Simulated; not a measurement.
# Mg2C: from a guess to a relaxed structure

Where does this trial cell of Mg2C go when cell and atoms are let free?

Computed with an electronic-structure code (DFT PBE, scalar-relativistic, plane waves, PAW, unless a step's input says otherwise).

## 1. The structure to begin with

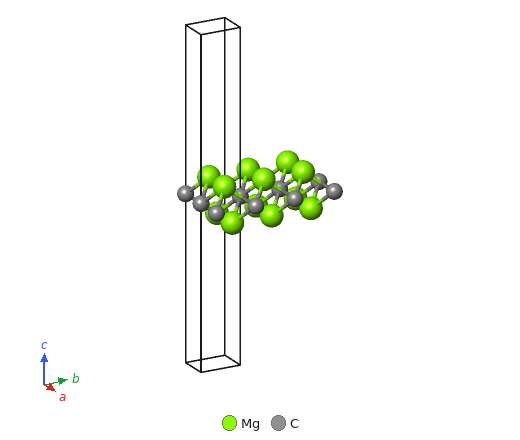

The starting structure, seen slightly off an axis (magnesium green, carbon grey). 2×3×1 cells are drawn. Atoms on the faces are drawn again on the opposite ones.

Structure file:

```xyz
3
Lattice="2.7953 0.0000 0.0000 -1.3976 2.4208 0.0000 0.0000 0.0000 17.0000" Properties=species:S:1:pos:R:3 pbc="T T F"
Mg    0.0000    1.6138    7.4426
Mg    1.3976    0.8069    9.5574
C     0.0000    0.0000    8.5000
```

Recipe of the guess: species swapped into a sheet modelled on a layer of Ti2C, with Mg on the Ti sites. Its size is a rough estimate.

It is a sheet, periodic along a and b, with vacuum along c; volumes and pressures of the box carry no meaning, and space groups named for it are those of the box.

## 2. Probe: one point on a coarse mesh

input.yaml reads:

```yaml
crystal:
  lattice:
    - [2.79525424, 0.0, 0.0]
    - [-1.39762712, 2.42076118, 0.0]
    - [0.0, 0.0, 17.0]
  atoms:
    - { symbol: Mg, position: [0.33333333, 0.66666667, 0.4377991] }
    - { symbol: Mg, position: [0.66666667, 0.33333333, 0.5622009] }
    - { symbol: C, position: [0.0, 0.0, 0.5] }
  periodic: [true, true, false]
basis:
  ecutwfc: 420
kpoints:
  mp_grid: { grid: [6, 6, 1] }
hamiltonian:
  xc: pbe
scf:
  occupations: { method: gaussian, width: 0.1 }
  lower_state_search: "off"
output:
  forces: true
  stress: true
  eigenvalues: true
```

The run is started by

```
> dft run input.yaml --threads 1 --pin off --max-ram 2048MiB --backend cpu --events-out ev --progress --plain --runs-dir out
```

The program printed, shortened:

```text
Warning: crystal.periodic: the lattice vector that does not repeat stood 0.000° off the slab's normal, 17.000 Å along it as the deck builds it. The run solves the slab on a vector along the normal, 28.030 Å long, with every atom where it was (on the deck's vector they left 14.89 Å outside [...]
Warning: RAYON_NUM_THREADS=1 ignored (pool sized by the plan → 1); use --threads N
[...]
Pseudopotentials: kind: paw
Pseudopotential: Mg, paw, valence charge 10, recommended cutoff 420 eV (normal), Mg.paw
Pseudopotential: C, paw, valence charge 4, recommended cutoff 420 eV (normal), C.paw
Functional definition: PBE
[...]
Crystal: 3 atoms, lattice volume = 189.667 Å³
Basis set: ecut = 420 eV, 3753 PW (Γ), exchange–correlation on 40×40×384 points (8 copies of the dense FFT grid, shifted against one another)
[...]
SCF converged after 8 iterations
Free energy (F): -4093.494443 eV
[...]
E sigma→0 (E₀):  -4093.493255 eV
Entropy (-TS):   -0.002375 eV (-0.792 meV/atom)
Fermi energy:    -3.565241 eV
[...]
--- Forces (eV/Å), atoms counted from 1 ---
  atom   1  Mg    -0.00000000    -0.00000000    -3.93065387
  atom   2  Mg     0.00000000     0.00000000     3.93065387
  atom   3  C      0.00000000     0.00000000     0.00000000
[...]
--- 2D stress c σ (N/m, compression-positive) ---
       39.688775       0.000000       0.000000
       -0.000000      39.688775       0.000000
        0.000000       0.000000       0.000000
  P = ½ c Tr σ = 39.6888 N/m
--- Band table (eV; the first three rows and the last of 7) ---
  k-point 0: bands = ["-78.1689", "-78.1492", "-45.0120", "-44.8788", "-44.8549", "-44.8549", "-44.8383", "-44.8383", "-16.7730", "-9.8077", "-5.9300", "-3.6462", "-2.2525", "-2.2525", "-0.5904", "-0.2035"]
[...]
```

Run time: 2.6 s. Hardware: 1 thread of Arm Neoverse V1, shared host; peak memory 0.34 GiB.

Read-out: largest force 3.93 eV/Å, gap on this mesh none (metal). A cheap, loose relaxation comes first.

## 3. Spin check on a coarse mesh

input.yaml: that of step 2 with these lines changed.

```diff
@@ -8,3 +8,3 @@
     - { symbol: Mg, position: [0.66666667, 0.33333333, 0.5622009] }
-    - { symbol: C, position: [0.0, 0.0, 0.5] }
+    - { symbol: C, position: [0.0, 0.0, 0.5], spin: 1.0 }
   periodic: [true, true, false]
@@ -23 +23,4 @@
   eigenvalues: true
+  populations: true
+magnetization:
+  spin_polarized: true
```

The run is started by

```
> dft run input.yaml --threads 1 --pin off --max-ram 2048MiB --backend cpu --events-out ev --progress --plain --runs-dir out
```

The program printed, shortened:

```text
[...]
SCF converged after 19 iterations
Magnetization: -0.0000 μB (12.0000 up, 12.0000 down)
Absolute magnetization: 0.0000 μB (∫|ρ↑−ρ↓|, with the PAW one-centre terms)
Spin contamination: 0.0000 ħ² per cell (⟨S²⟩ above its minimum at these occupations)
[...]
  k-point 0 ↑: bands = ["-78.1690", "-78.1494", "-45.0122", "-44.8789", "-44.8550", "-44.8550", "-44.8384", "-44.8384", "-16.7732", "-9.8078", "-5.9300", "-3.6462", "-2.2527", "-2.2527", "-0.5904 (-0.5981°)", "-0.2036", "0.7299"]
[...]
  ° read free of the cell's end (the report's vacuum.weakly_bound_levels)
--- Löwdin populations: 3 sites ---
  site symbol       q [e]    m [muB]
     0     Mg      8.6834     0.0000
     1     Mg      8.6834     0.0000
     2      C      6.2437    -0.0000
  spilling = 0.016228 (of n_electrons = 24.000000)
```

Wall time 8.4 s (1 thread of Arm Neoverse V1, shared host); peak memory 0.37 GiB.

Per atom:

```tsv
atom	Löwdin electrons
Mg1	8.68
Mg2	8.68
C3	6.24
```

The Löwdin counts miss 0.39 of the 24 electrons, which the atomic orbitals do not span, so they are no charges.

The same cell is solved with trial moments on C. The largest site moment that stays is 0.00 μB and the cell's total 0.00 μB. The workflow keeps spin only above 0.25 μB on a site, so the next run goes without spin.

(Continued in part 2 of 3.)
